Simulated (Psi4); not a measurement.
Energy and gradient calculation of SnCl$_{2}$F$_{2}$ (charge +1)

The run: energy and gradient calculation of SnCl$_{2}$F$_{2}$, charge +1, multiplicity 2. Method and program: HF/def2-SVP, UHF, core potentials def2 (Psi4 1.11).

The geometry is that of the parent species in another charge or spin state. The geometry comes from this level: PBE0-D4/def2-TZVP.

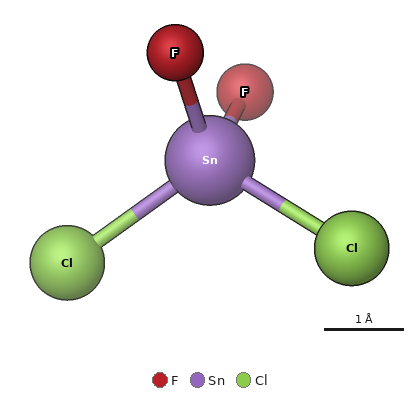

Fig. 1: The structure as given in the input (ball-and-stick view, seen at a tilt). Sticks mark near contacts.

Input (cl2f2sn.dat):
```
memory 2200 MB

molecule {
  1 2
  F     -0.136000    -0.318500     1.871500
  Sn     0.031600    -0.036600     0.013600
  F      1.509000    -1.080200    -0.523100
  Cl    -1.837700    -0.793000    -1.030000
  Cl     0.483000     2.154700    -0.373400
  symmetry c1
  no_reorient
  no_com
}

set basis def2-SVP
set reference uhf
set puream true
set e_convergence 1e-09
set d_convergence 1e-08
set scf_type pk
set maxiter 100

E, wfn = gradient('hf', return_wfn=True)
oeprop(wfn, 'LOWDIN_CHARGES', 'MAYER_INDICES', 'WIBERG_LOWDIN_INDICES', title='HF')
```

Launched with:
```bash
psi4 -n 1 cl2f2sn.dat cl2f2sn.out
```

Output:
```
Psi4 1.11 release

gradient() will perform analytic gradient computation.

   => Loading Basis Set <=

    Name: DEF2-SVP
    Role: ORBITAL
    Keyword: BASIS

    !!!  WARNING: ECP capability is in beta. Please check occupations closely.  !!!

         ---------------------------------------------------------
                                   SCF
                              UHF Reference
                        1 Threads,   2098 MiB Core
         ---------------------------------------------------------

  ==> Geometry <==

    Molecular point group: c1
    Full point group: C1

    Geometry (in Angstrom), charge = 1, multiplicity = 2:

       Center              X                  Y                   Z               Mass
    ------------   -----------------  -----------------  -----------------  -----------------
         F           -0.136000000000    -0.318500000000     1.871500000000    18.998403162730
         SN           0.031600000000    -0.036600000000     0.013600000000   119.902201630000
         F            1.509000000000    -1.080200000000    -0.523100000000    18.998403162730
         CL          -1.837700000000    -0.793000000000    -1.030000000000    34.968852682000
         CL           0.483000000000     2.154700000000    -0.373400000000    34.968852682000

  Running in c1 symmetry.

  Rotational constants: A =      0.07063  B =      0.04967  C =      0.04146 [cm^-1]
  Rotational constants: A =   2117.35797  B =   1489.15291  C =   1243.00053 [MHz]
  Nuclear repulsion =  435.160608896010217

  Charge       = 1
  Multiplicity = 2
  Electrons    = 73
  Nalpha       = 37
  Nbeta        = 36

  ==> Algorithm <==

  SCF Algorithm Type is PK.
  DIIS enabled.
  MOM disabled.
  Fractional occupation disabled.
  Guess Type is SAD.
  Energy threshold   = 1.00e-09
  Density threshold  = 1.00e-08
  Integral threshold = 1.00e-12

  ==> Primary Basis <==

  Basis Set: DEF2-SVP
    Blend: DEF2-SVP
    Number of shells: 38
    Number of basis functions: 90
    Number of Cartesian functions: 96
    Spherical Harmonics?: true
    Max angular momentum: 2

  Core potential: DEF2-SVP
    Number of shells: 4
    Number of ECP primitives: 18
    Number of ECP core electrons: 28
    Max angular momentum: 3

  ==> Integral Setup <==

  Using in-core PK algorithm.
   Calculation information:
      Number of atoms:                   5
      Number of AO shells:              38
      Number of primitives:             83
      Number of atomic orbitals:        96
      Number of basis functions:        90

      Integral cutoff                 1.00e-12
      Number of threads:                 1

  Performing in-core PK
  Using 16773120 doubles for integral storage.
  We computed 208082 shell quartets total.
  Whereas there are 274911 unique shell quartets.

  ==> DiskJK: Disk-Based J/K Matrices <==

    J tasked:                  Yes
    K tasked:                  Yes
    wK tasked:                  No
    Memory [MiB]:             1573
    Schwarz Cutoff:          1E-12

  Minimum eigenvalue in the overlap matrix is 2.6999072866E-02.
  Reciprocal condition number of the overlap matrix is 7.9775865773E-03.
    Using symmetric orthogonalization.

  ==> Pre-Iterations <==

  SCF Guess: Superposition of Atomic Densities via on-the-fly atomic UHF (no occupation information).

   -------------------------
    Irrep   Nso     Nmo
   -------------------------
     A         90      90
   -------------------------
    Total      90      90
   -------------------------

  ==> Iterations <==

                        Total Energy        Delta E     RMS |[F,P]|

   @UHF iter SAD: -1328.57210414062888   -1.32857e+03   0.00000e+00
   @UHF iter   1: -1330.29155069986018   -1.71945e+00   6.15393e-03 ADIIS/DIIS
   @UHF iter   2: -1330.37798493193191   -8.64342e-02   4.76049e-03 ADIIS/DIIS
   @UHF iter   3: -1330.43685752976148   -5.88726e-02   4.45176e-04 ADIIS/DIIS
   @UHF iter   4: -1330.43984943195028   -2.99190e-03   2.15008e-04 ADIIS/DIIS
   @UHF iter   5: -1330.44116655480252   -1.31712e-03   1.42776e-04 ADIIS/DIIS
   @UHF iter   6: -1330.44190154789271   -7.34993e-04   1.10362e-04 ADIIS/DIIS
   @UHF iter   7: -1330.44266763767178   -7.66090e-04   7.64668e-05 DIIS
   @UHF iter   8: -1330.44308430544220   -4.16668e-04   4.82364e-05 DIIS
   @UHF iter   9: -1330.44323807133719   -1.53766e-04   2.73768e-05 DIIS
   @UHF iter  10: -1330.44328551718263   -4.74458e-05   1.77207e-05 DIIS
   @UHF iter  11: -1330.44330534208825   -1.98249e-05   1.72291e-05 DIIS
   @UHF iter  12: -1330.44330440177737    9.40311e-07   1.70780e-05 DIIS
   @UHF iter  13: -1330.44329494934618    9.45243e-06   1.42274e-05 DIIS
   @UHF iter  14: -1330.44327993053093    1.50188e-05   6.32215e-06 DIIS
   @UHF iter  15: -1330.44328000880978   -7.82788e-08   4.34468e-06 DIIS
   @UHF iter  16: -1330.44328095175410   -9.42944e-07   3.82026e-06 DIIS
   @UHF iter  17: -1330.44328233732017   -1.38557e-06   3.34390e-06 DIIS
   @UHF iter  18: -1330.44328405574129   -1.71842e-06   2.89514e-06 DIIS
   @UHF iter  19: -1330.44328577507804   -1.71934e-06   2.37493e-06 DIIS
   @UHF iter  20: -1330.44328768761306   -1.91254e-06   1.36659e-06 DIIS
   @UHF iter  21: -1330.44328813523293   -4.47620e-07   7.55611e-07 DIIS
   @UHF iter  22: -1330.44328819506768   -5.98347e-08   5.97546e-07 DIIS
   @UHF iter  23: -1330.44328822189868   -2.68310e-08   4.80413e-07 DIIS
   @UHF iter  24: -1330.44328824077456   -1.88759e-08   3.90163e-07 DIIS
   @UHF iter  25: -1330.44328825739012   -1.66156e-08   3.13125e-07 DIIS
   @UHF iter  26: -1330.44328826903575   -1.16456e-08   2.48205e-07 DIIS
   @UHF iter  27: -1330.44328827916183   -1.01261e-08   1.53522e-07 DIIS
   @UHF iter  28: -1330.44328828331300   -4.15116e-09   6.81975e-08 DIIS
   @UHF iter  29: -1330.44328828378798   -4.74984e-10   3.03686e-08 DIIS
   @UHF iter  30: -1330.44328828382913   -4.11546e-11   1.61239e-08 DIIS
   @UHF iter  31: -1330.44328828383050   -1.36424e-12   1.14172e-08 DIIS
   @UHF iter  32: -1330.44328828383209   -1.59162e-12   1.06355e-08 DIIS
   @UHF iter  33: -1330.44328828383732   -5.22959e-12   9.71261e-09 DIIS
  Energy and wave function converged.

  ==> Post-Iterations <==

   @Spin Contamination Metric:   9.647217149E-02
   @S^2 Expected:                7.500000000E-01
   @S^2 Observed:                8.464721715E-01
   @S   Expected:                5.000000000E-01
   @S   Observed:                5.000000000E-01

    Orbital Energies [Eh]
    ---------------------

    Alpha Occupied:

       1A   -105.137038     2A   -105.136999     3A    -26.466572
       4A    -26.466540     5A    -10.897985     6A    -10.897955
       7A     -8.383600     8A     -8.383567     9A     -8.367489
      10A     -8.367459    11A     -8.365847    12A     -8.365816
      13A     -6.210659    14A     -4.406657    15A     -4.401142
      16A     -4.400146    17A     -1.756717    18A     -1.744594
      19A     -1.682450    20A     -1.668680    21A     -1.666167
      22A     -1.652270    23A     -1.619275    24A     -1.422504
      25A     -1.408603    26A     -0.952538    27A     -0.862106
      28A     -0.856095    29A     -0.840612    30A     -0.824798
      31A     -0.821736    32A     -0.818494    33A     -0.807699
      34A     -0.792230    35A     -0.784601    36A     -0.773290
      37A     -0.772433

    Alpha Virtual:

      38A     -0.197606    39A     -0.070957    40A     -0.059364
      41A     -0.041979    42A      0.037788    43A      0.112413
      44A      0.180050    45A      0.181903    46A      0.258644
      47A      0.291309    48A      0.362288    49A      0.416826
      50A      0.474427    51A      0.518647    52A      0.563174
      53A      0.678481    54A      0.694186    55A      0.702635
      56A      0.723951    57A      0.726217    58A      0.746780
      59A      0.763698    60A      0.776614    61A      0.838597
      62A      0.839174    63A      0.895036    64A      0.932935
      65A      0.934823    66A      0.999942    67A      1.217374
      68A      1.227107    69A      1.312050    70A      1.374447
      71A      1.392220    72A      1.411190    73A      1.484720
      74A      1.493918    75A      1.803980    76A      1.841327
      77A      3.255425    78A      3.274802    79A      3.278189
      80A      3.280619    81A      3.286626    82A      3.314296
      83A      3.318429    84A      3.351824    85A      3.415821
      86A      3.421266    87A     15.416441    88A     15.476748
      89A     15.482428    90A     52.158523

    Beta Occupied:

       1A   -105.129617     2A   -105.129578     3A    -26.467216
       4A    -26.467183     5A    -10.890664     6A    -10.890633
       7A     -8.364727     8A     -8.364697     9A     -8.361867
      10A     -8.361838    11A     -8.350737    12A     -8.350708
      13A     -6.212163    14A     -4.406423    15A     -4.403379
      16A     -4.400484    17A     -1.758388    18A     -1.746139
      19A     -1.679858    20A     -1.669275    21A     -1.668893
      22A     -1.652302    23A     -1.620997    24A     -1.357373
      25A     -1.335781    26A     -0.943853    27A     -0.850949
      28A     -0.844796    29A     -0.844199    30A     -0.822236
      31A     -0.808106    32A     -0.794938    33A     -0.787622
      34A     -0.759993    35A     -0.757586    36A     -0.650548

    Beta Virtual:

      37A     -0.419117    38A     -0.181855    39A     -0.078583
      40A     -0.048917    41A     -0.037761    42A      0.035084
      43A      0.121012    44A      0.177348    45A      0.177397
      46A      0.260297    47A      0.298842    48A      0.378237
      49A      0.419185    50A      0.479414    51A      0.535379
      52A      0.579653    53A      0.734688    54A      0.740317
      55A      0.753678    56A      0.757335    57A      0.759796
      58A      0.782835    59A      0.804759    60A      0.810396
      61A      0.843667    62A      0.890487    63A      0.925836
      64A      0.939422    65A      0.943506    66A      1.038681
      67A      1.233242    68A      1.242517    69A      1.310786
      70A      1.373988    71A      1.392072    72A      1.410526
      73A      1.484751    74A      1.495377    75A      1.802670
      76A      1.840276    77A      3.254400    78A      3.274590
      79A      3.277125    80A      3.279965    81A      3.286074
      82A      3.313872    83A      3.317128    84A      3.350157
      85A      3.414841    86A      3.419795    87A     15.416111
      88A     15.473470    89A     15.481546    90A     52.157844

    Final Occupation by Irrep:
              A
    DOCC [    36 ]
    SOCC [     1 ]
    NA   [    37 ]
    NB   [    36 ]

  @UHF Final Energy: -1330.44328828383732

   => Energetics <=

    Nuclear Repulsion Energy =            435.1606088960102170
    One-Electron Energy =               -2774.1186862391332397
    Two-Electron Energy =                1008.5147890592855902
    Total Energy =                      -1330.4432882838373189

  UHF NO Occupations:
  HONO-2 :   35  A 1.9987488
  HONO-1 :   36  A 1.9533672
  HONO-0 :   37  A 1.0000000
  LUNO+0 :   38  A 0.0466328
  LUNO+1 :   39  A 0.0012512
  LUNO+2 :   40  A 0.0011960
  LUNO+3 :   41  A 0.0000980

Computation Completed

Properties will be evaluated at   0.000000,   0.000000,   0.000000 [a0]

Properties computed using the SCF density matrix

 Multipole Moments:

 ------------------------------------------------------------------------------------
     Multipole            Electronic (a.u.)      Nuclear  (a.u.)        Total (a.u.)
 ------------------------------------------------------------------------------------

 L = 1.  Multiply by 2.5417464519 to convert [e a0] to [Debye]
 Dipole X            :         17.5455406          -18.8551204           -1.3095798
 Dipole Y            :        -17.1181154           18.4350342            1.3169188
 Dipole Z            :         20.2307452          -21.5863415           -1.3555963
 Magnitude           :                                                    2.2993294

 ------------------------------------------------------------------------------------

	total time  =          4 seconds =       0.07 minutes

         ------------------------------------------------------------
                                   SCF GRAD
         ------------------------------------------------------------

  ==> Geometry <==

    Molecular point group: c1
    Full point group: C1

    Geometry (in Angstrom), charge = 1, multiplicity = 2:

       Center              X                  Y                   Z               Mass
    ------------   -----------------  -----------------  -----------------  -----------------
         F           -0.136000000000    -0.318500000000     1.871500000000    18.998403162730
         SN           0.031600000000    -0.036600000000     0.013600000000   119.902201630000
         F            1.509000000000    -1.080200000000    -0.523100000000    18.998403162730
         CL          -1.837700000000    -0.793000000000    -1.030000000000    34.968852682000
         CL           0.483000000000     2.154700000000    -0.373400000000    34.968852682000

  Nuclear repulsion =  435.160608896010217

  ==> Basis Set <==

  Basis Set: DEF2-SVP
    Blend: DEF2-SVP
    Number of shells: 38
    Number of basis functions: 90
    Number of Cartesian functions: 96
    Spherical Harmonics?: true
    Max angular momentum: 2

  Core potential: DEF2-SVP
    Number of shells: 4
    Number of ECP primitives: 18
    Number of ECP core electrons: 28
    Max angular momentum: 3

  ==> DirectJKGrad: Integral-Direct SCF Gradients <==

    Gradient:                    1
    J tasked:                  Yes
    K tasked:                  Yes
    wK tasked:                  No
    Integrals threads:           1
    Schwarz Cutoff:          1E-12

  -Total Gradient:
     Atom            X                  Y                   Z
    ------   -----------------  -----------------  -----------------
       1        0.002688541894    -0.004883539191     0.012414450650
       2       -0.042457273354     0.042981696867    -0.042758666683
       3        0.010623157686    -0.008572181366     0.000929564990
       4        0.028227804545     0.002589993652     0.018567924103
       5        0.000917769217    -0.032115969991     0.010846726944

	total time  =          3 seconds =       0.05 minutes

Properties will be evaluated at   0.000000,   0.000000,   0.000000 [a0]

Properties computed using the HF density matrix

  Lowdin Charges: (a.u.)
   Center  Symbol    Alpha    Beta     Spin     Total
       1     F     4.66082  4.66908 -0.00826 -0.32990
       2    SN    10.47439 10.63299 -0.15860  0.89262
       3     F     4.66084  4.66910 -0.00827 -0.32994
       4    CL     8.60198  8.01446  0.58752  0.38356
       5    CL     8.60198  8.01437  0.58761  0.38366

  Total alpha = 37.00000, Total beta = 36.00000, Total charge =  1.00000

  Mayer Bond Indices:

  Total Bond Index:
  Irrep: 1 Size: 5 x 5

                 1                   2                   3                   4                   5

    1     0.00000000000000     0.82899235966434     0.01201825574572     0.01550713247774     0.01550685855697
    2     0.82899235966434     0.00000000000000     0.82897496612167     0.90913232350052     0.90910020510799
    3     0.01201825574572     0.82897496612167     0.00000000000000     0.01550754809131     0.01550743799346
    4     0.01550713247774     0.90913232350052     0.01550754809131     0.00000000000000     0.25000693325684
    5     0.01550685855697     0.90910020510799     0.01550743799346     0.25000693325684     0.00000000000000

  Alpha Contribution:
  Irrep: 1 Size: 5 x 5

                 1                   2                   3                   4                   5

    1     0.00000000000000     0.42101695453481     0.00631459631184     0.00750333504513     0.00750288319973
    2     0.42101695453481     0.00000000000000     0.42101069065143     0.40891599702522     0.40890368176825
    3     0.00631459631184     0.42101069065143     0.00000000000000     0.00750362039851     0.00750317473877
    4     0.00750333504513     0.40891599702522     0.00750362039851     0.00000000000000     0.00760439787732
    5     0.00750288319973     0.40890368176825     0.00750317473877     0.00760439787732     0.00000000000000

  Beta Contribution:
  Irrep: 1 Size: 5 x 5

                 1                   2                   3                   4                   5

    1     0.00000000000000     0.40797540512953     0.00570365943388     0.00800379743261     0.00800397535724
    2     0.40797540512953     0.00000000000000     0.40796427547024     0.50021632647529     0.50019652333974
    3     0.00570365943388     0.40796427547024     0.00000000000000     0.00800392769280     0.00800426325469
    4     0.00800379743261     0.50021632647529     0.00800392769280     0.00000000000000     0.24240253537953
    5     0.00800397535724     0.50019652333974     0.00800426325469     0.24240253537953     0.00000000000000

  Atomic Valences:

 #  #
 Irrep: 1
      1:    0.872024606444764
      2:    3.476199854394510
      3:    0.872008207952153
      4:    1.190153937326405
      5:    1.190121434915260

  Wiberg Bond Indices using Orthogonal Lowdin Orbitals:

  Total Bond Index:
  Irrep: 1 Size: 5 x 5

                 1                   2                   3                   4                   5

    1     0.00000000000000     1.10954103175936     0.01824686642197     0.02175272662886     0.02175295676909
    2     1.10954103175936     0.00000000000000     1.10943268218173     1.27070367588222     1.27069887811982
    3     0.01824686642197     1.10943268218173     0.00000000000000     0.02175366511138     0.02175399799876
    4     0.02175272662886     1.27070367588222     0.02175366511138     0.00000000000000     0.26690302867275
    5     0.02175295676909     1.27069887811982     0.02175399799876     0.26690302867275     0.00000000000000

  Alpha Contribution:
  Irrep: 1 Size: 5 x 5

                 1                   2                   3                   4                   5

    1     0.00000000000000     0.55972855996673     0.00940385935179     0.01082225475793     0.01082209486805
    2     0.55972855996673     0.00000000000000     0.55967639040962     0.60530698990649     0.60531183776565
    3     0.00940385935179     0.55967639040962     0.00000000000000     0.01082283532654     0.01082266429725
    4     0.01082225475793     0.60530698990649     0.01082283532654     0.00000000000000     0.00951015683270
    5     0.01082209486805     0.60531183776565     0.01082266429725     0.00951015683270     0.00000000000000

  Beta Contribution:
  Irrep: 1 Size: 5 x 5

                 1                   2                   3                   4                   5

    1     0.00000000000000     0.54981247179263     0.00884300707017     0.01093047187093     0.01093086190103
    2     0.54981247179263     0.00000000000000     0.54975629177212     0.66539668597574     0.66538704035417
    3     0.00884300707017     0.54975629177212     0.00000000000000     0.01093082978484     0.01093133370151
    4     0.01093047187093     0.66539668597574     0.01093082978484     0.00000000000000     0.25739287184005
    5     0.01093086190103     0.66538704035417     0.01093133370151     0.25739287184005     0.00000000000000

  Atomic Valences:

 #  #
 Irrep: 1
      1:    1.171293581579277
      2:    4.760376267943141
      3:    1.171187211713846
      4:    1.581113096295221
      5:    1.581108861560419

    Psi4 run time: 0:00:07.23
```

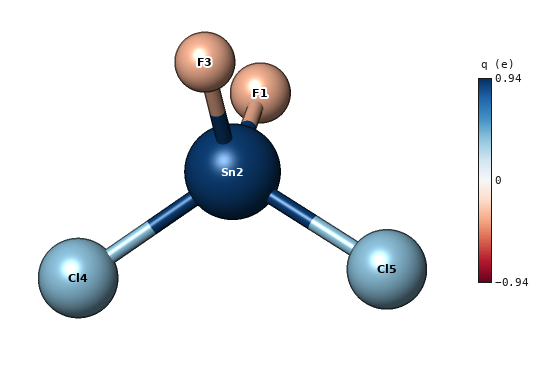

Fig. 2: Löwdin charges, as the colour of each atom (ball-and-stick view, seen at a tilt; atoms are numbered from 1 in the order of the input). By element: F −0.33, Sn +0.89 and Cl +0.38 e.

Key numbers:

- outcome: converged
- total energy: −1330.443288 hartree
- basis functions: 90
- largest force: 3.806 eV/Å
- ⟨S²⟩: 0.846
- hardware: 1 thread of Intel Xeon (Granite Rapids), 32 GiB of memory available, shared host
- wall time: 8.4 s
- peak memory: 0.31 GiB

⟨S²⟩ is 0.85 against 0.75 for a pure state: the solution is spin-contaminated.
